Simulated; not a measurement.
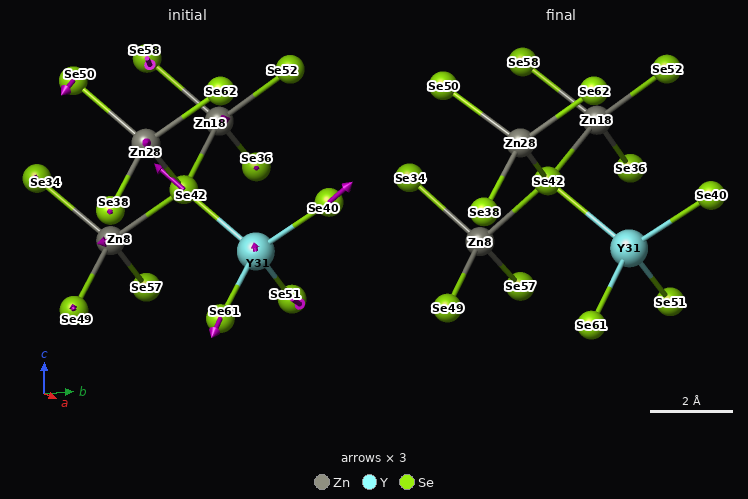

The structure of a defect cell of composition Zn$_{30}$Y$_{2}$Se$_{32}$ before (left) and after (right) a relaxation, at one scale. The purple arrows give the displacements, magnified 3 times.

Style: ball-and-stick. Shown: the atoms within 4.2 Å of the atom that moves most (axes of the cell of the calculation (origin shifted)), slightly off an axis.

The atoms of the start lie slightly off their symmetric places, so part of the fall in energy undoes that.

All numbers below come from DFT, PBEsol, PAW, plane waves. (plane-wave cutoff 420 eV; k-point mesh 1 × 1 × 1; mesh shifted by (0.25, 0.25, 0.25); no spin polarisation; atoms relaxed in a fixed cell; force threshold 0.03 eV/Å; at most 80 steps)

> Summarise the run.

The largest move is that of Se42, 0.33 Å along [−1 −1 1]. By element the largest moves are Se 0.33 Å, Zn 0.15 Å, Y 0.08 Å. The lattice vectors keep their values. Some distances before and after: Y31–Se61 2.416 → 2.694 Å, Y31–Se42 2.409 → 2.682 Å, Y31–Se51 2.441 → 2.693 Å, Y31–Se40 2.417 → 2.666 Å. Among the angles between lasting bonds that change: Zn18–Se42–Y31 110.5° → 100.7°, Se42–Zn18–Se58 110.9° → 101.3°, Zn28–Se42–Y31 109.4° → 100.9°. Over 5 geometry steps the energy falls by 3.254 eV per cell of the calculation. Largest force component: 2.2 eV/Å at the start, 0.011 eV/Å at the end. Cost: 12 s on 1 × NVIDIA H100 80GB HBM3 with 4 threads of AMD EPYC 7R13 Processor, peak memory 1.7 GiB.
